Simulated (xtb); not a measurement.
C2H5OSi: single-point calculation

System: C2H5OSi, multiplicity 2.
Method: GFN1-xTB (xtb 6.7.1).

The geometry comes from this level: GFN2-xTB.

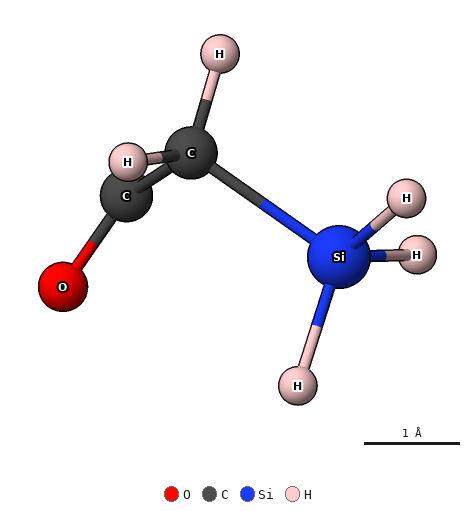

Fig. 1: The input geometry (ball-and-stick view, seen at a tilt).

**Key numbers**

- outcome: converged
- electrons treated: 23
- total energy: −13.386388 hartree
- dispersion energy: −0.002633 hartree
- basis functions: 32
- dipole moment: 3.57 D
- hardware: 1 thread of Intel Xeon @ 2.50GHz (Skylake/Cascade Lake), 189 GiB of memory available, shared host
- peak memory: 0.071 GiB

**Notes**

Settings noted for this run: method = gfn1-xtb; task = energy; x = {"broyden_damping": 0.8}. Also noted for this run: no spin polarisation: high-spin states lie too high.

**Input file (input.xyz)**
```
9
start
O     -1.880180     1.071320     1.203860
C     -1.126890     1.242700     0.291150
C      0.247870     0.828350     0.046080
Si     0.286540    -1.058040    -0.345720
H      0.861380     1.008440     0.934640
H      0.677080     1.379150    -0.790450
H      1.664020    -1.355210    -0.741090
H     -0.096350    -1.796950     0.852970
H     -0.633490    -1.319760    -1.451430
```

**File .CHRG**
```
0
```

**File .UHF**
```
1
```

**File detailed.inp**
```
$scc
   broydamp=0.8
$end
```

Command:
```bash
xtb -I detailed.inp --gfn1 -- input.xyz | tee input.out
```

**Output**
```
* xtb version 6.7.1
   ID    Z sym.   atoms
    1    8 O      1
    2    6 C      2, 3
    3   14 Si     4
    4    1 H      5-9

           -------------------------------------------------
          |                Calculation Setup                |
           -------------------------------------------------

          program call               : xtb -I detailed.inp --gfn1 -- input.xyz
          coordinate file            : input.xyz
          omp threads                :                     1

########################################################################
[WARNING] Please study the warnings concerning your input carefully
-1- prog_main_parseArguments: The use of '--gfn1' is discouraged, please use '--gfn 1' next time
########################################################################

           -------------------------------------------------
          |                 G F N 1 - x T B                 |
           -------------------------------------------------

      * Hamiltonian:
        H0-scaling (s, p, d)           1.850000    2.250000    2.000000
        zeta-weighting                 0.000000
      * Dispersion:
        s8                             2.400000
        a1                             0.630000
        a2                             5.000000
        s9                             0.000000
      * Repulsion:
        kExp                           1.500000
        rExp                           1.000000
      * Coulomb:
        alpha                          2.000000
        third order                    atomic
        anisotropic                    false
      * Halogen bond correction:
        rad-scale                      1.300000
        damping                        0.440000

          ...................................................
          :                      SETUP                      :
          :.................................................:
          :  # basis functions                  32          :
          :  # atomic orbitals                  31          :
          :  # shells                           19          :
          :  # electrons                        23          :
          :  # halogen bonds                     0          :
          :  max. iterations                   250          :
          :  Hamiltonian                  GFN1-xTB          :
          :  restarted?                      false          :
          :  GBSA solvation                  false          :
          :  PC potential                    false          :
          :  electronic temp.          300.0000000     K    :
          :  accuracy                    1.0000000          :
          :  -> integral cutoff          0.2500000E+02      :
          :  -> integral neglect         0.1000000E-07      :
          :  -> SCF convergence          0.1000000E-05 Eh   :
          :  -> wf. convergence          0.2000000E-04 e    :
          :  Broyden damping             0.8000000          :
          :  net charge                          0          :
          :  unpaired electrons                  1          :
          ...................................................

 iter      E             dE          RMSdq      gap      omega  full diag
   1    -13.4562539 -0.134563E+02  0.717E+00    1.32       0.0  T
   2    -13.3400036  0.116250E+00  0.475E+00    1.48       1.0  T
   3    -13.3720860 -0.320823E-01  0.401E+00    1.42       1.0  T
   4    -13.5107552 -0.138669E+00  0.900E-01    1.58       1.0  T
   5    -13.5151137 -0.435851E-02  0.433E-01    1.54       1.0  T
   6    -13.5168735 -0.175973E-02  0.760E-02    1.56       1.0  T
   7    -13.5169151 -0.416026E-04  0.123E-02    1.56       2.7  T
   8    -13.5169174 -0.228127E-05  0.516E-03    1.56       6.5  T
   9    -13.5169176 -0.201855E-06  0.136E-03    1.56      24.5  T
  10    -13.5169176 -0.153329E-07  0.221E-04    1.56     150.5  T
  11    -13.5169176 -0.432367E-09  0.178E-05    1.56    1876.0  T
  12    -13.5169176 -0.226485E-11  0.465E-06    1.56    7166.7  T

   *** convergence criteria satisfied after 12 iterations ***

         #    Occupation            Energy/Eh            Energy/eV
      -------------------------------------------------------------
         1        2.0000           -0.7915394             -21.5389
       ...           ...                  ...                  ...
         6        2.0000           -0.5815656             -15.8252
         7        2.0000           -0.5521795             -15.0256
         8        2.0000           -0.5213180             -14.1858
         9        2.0000           -0.4888225             -13.3015
        10        2.0000           -0.4868798             -13.2487
        11        2.0000           -0.4736103             -12.8876
        12        1.0000           -0.3264015              -8.8818 (HOMO)
        13                         -0.2691545              -7.3241 (LUMO)
        14                         -0.2163373              -5.8868
        15                         -0.1967724              -5.3545
        16                         -0.1911384              -5.2011
        17                         -0.1237479              -3.3674
       ...                                ...                  ...
        31                          1.3484400              36.6929
      -------------------------------------------------------------
                  HL-Gap            0.0572470 Eh            1.5578 eV
             Fermi-level           -0.3488920 Eh           -9.4938 eV

 SCC (total)                   0 d,  0 h,  0 min,  0.027 sec
 SCC setup                      ...        0 min,  0.000 sec (  0.543%)
 Dispersion                     ...        0 min,  0.000 sec (  0.237%)
 classical contributions        ...        0 min,  0.000 sec (  0.101%)
 integral evaluation            ...        0 min,  0.004 sec ( 13.874%)
 iterations                     ...        0 min,  0.007 sec ( 24.000%)
 molecular gradient             ...        0 min,  0.017 sec ( 60.123%)
 printout                       ...        0 min,  0.000 sec (  0.983%)

         :::::::::::::::::::::::::::::::::::::::::::::::::::::
         ::                     SUMMARY                     ::
         :::::::::::::::::::::::::::::::::::::::::::::::::::::
         :: total energy             -13.386387851265 Eh    ::
         :: gradient norm              0.021773132884 Eh/a0 ::
         :: HOMO-LUMO gap              1.557770124805 eV    ::
         ::.................................................::
         :: SCC energy               -13.516917571793 Eh    ::
         :: -> electrostatic           0.039084425101 Eh    ::
         :: repulsion energy           0.133163086378 Eh    ::
         :: dispersion energy         -0.002633365850 Eh    ::
         :: halogen bond corr.         0.000000000000 Eh    ::
         :: add. restraining           0.000000000000 Eh    ::
         :: total charge               0.000000000000 e     ::
         :::::::::::::::::::::::::::::::::::::::::::::::::::::

           -------------------------------------------------
          |                Property Printout                |
           -------------------------------------------------

    * Orbital Energies and Occupations

         #    Occupation            Energy/Eh            Energy/eV
      -------------------------------------------------------------
         1        2.0000           -0.7915394             -21.5389
         2        2.0000           -0.6772544             -18.4290
         3        2.0000           -0.6425909             -17.4858
         4        2.0000           -0.6146534             -16.7256
         5        2.0000           -0.5872582             -15.9801
         6        2.0000           -0.5815656             -15.8252
         7        2.0000           -0.5521795             -15.0256
         8        2.0000           -0.5213180             -14.1858
         9        2.0000           -0.4888225             -13.3015
        10        2.0000           -0.4868798             -13.2487
        11        2.0000           -0.4736103             -12.8876
        12        1.0000           -0.3264015              -8.8818 (HOMO)
        13                         -0.2691545              -7.3241 (LUMO)
        14                         -0.2163373              -5.8868
        15                         -0.1967724              -5.3545
        16                         -0.1911384              -5.2011
        17                         -0.1237479              -3.3674
        18                         -0.1201173              -3.2686
        19                         -0.0864157              -2.3515
        20                         -0.0778056              -2.1172
        21                         -0.0709064              -1.9295
        22                         -0.0652051              -1.7743
        23                         -0.0397889              -1.0827
       ...                                ...                  ...
        31                          1.3484400              36.6929
      -------------------------------------------------------------
                  HL-Gap            0.0572470 Eh            1.5578 eV
             Fermi-level           -0.3488920 Eh           -9.4938 eV

  Mulliken/CM5 charges         n(s)   n(p)   n(d)
     1O    -0.41955 -0.46228   1.742  4.678  0.000
     2C     0.30947  0.34285   1.160  2.531  0.000
     3C    -0.15667 -0.22092   1.042  3.114  0.000
     4Si    0.29971 -0.00111   1.321  1.862  0.518
     5H     0.08626  0.14583   0.914  0.000  0.000
     6H     0.05455  0.11311   0.945  0.000  0.000
     7H    -0.06490  0.01986   1.065  0.000  0.000
     8H    -0.04881  0.03732   1.049  0.000  0.000
     9H    -0.06004  0.02535   1.060  0.000  0.000

Wiberg/Mayer (AO) data.
largest (>0.10) Wiberg bond orders for each atom

 ---------------------------------------------------------------------------
     #   Z sym  total        # sym  WBO       # sym  WBO       # sym  WBO
 ---------------------------------------------------------------------------
     1   8 O    2.162 --     2 C    2.007
     2   6 C    3.258 --     1 O    2.007     3 C    1.080     4 Si   0.106
     3   6 C    3.953 --     2 C    1.080     4 Si   0.943     6 H    0.923
                             5 H    0.890
     4  14 Si   3.997 --     3 C    0.943     9 H    0.933     8 H    0.932
                             7 H    0.929     2 C    0.106
     5   1 H    1.000 --     3 C    0.890
     6   1 H    1.023 --     3 C    0.923
     7   1 H    0.990 --     4 Si   0.929
     8   1 H    0.991 --     4 Si   0.932
     9   1 H    0.991 --     4 Si   0.933
 ---------------------------------------------------------------------------

Topologies differ in total number of bonds
Writing topology from bond orders to xtbtopo.mol

 dipole moment from electron density (au)
     X       Y       Z
   1.2294  -0.1006  -0.6731  total (Debye):    3.572

           -------------------------------------------------
          | TOTAL ENERGY              -13.386387851265 Eh   |
          | GRADIENT NORM               0.021773132884 Eh/α |
          | HOMO-LUMO GAP               1.557770124805 eV   |
           -------------------------------------------------

------------------------------------------------------------------------
------------------------------------------------------------------------
 total:
 *  cpu-time:     0 d,  0 h,  0 min,  0.032 sec
 * ratio c/w:     0.594 speedup
 SCF:
 *  cpu-time:     0 d,  0 h,  0 min,  0.018 sec
 * ratio c/w:     0.670 speedup
```

**Standard error**
```
normal termination of xtb
```

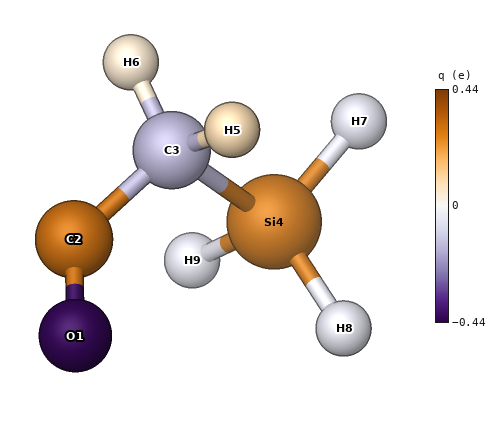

Fig. 2: Mulliken charges, as the colour of each atom (ball-and-stick view, seen at a tilt; atoms are numbered from 1 in the order of the input). By element: O −0.42, C −0.16 to +0.31, Si +0.30 and H −0.06 to +0.09 e.
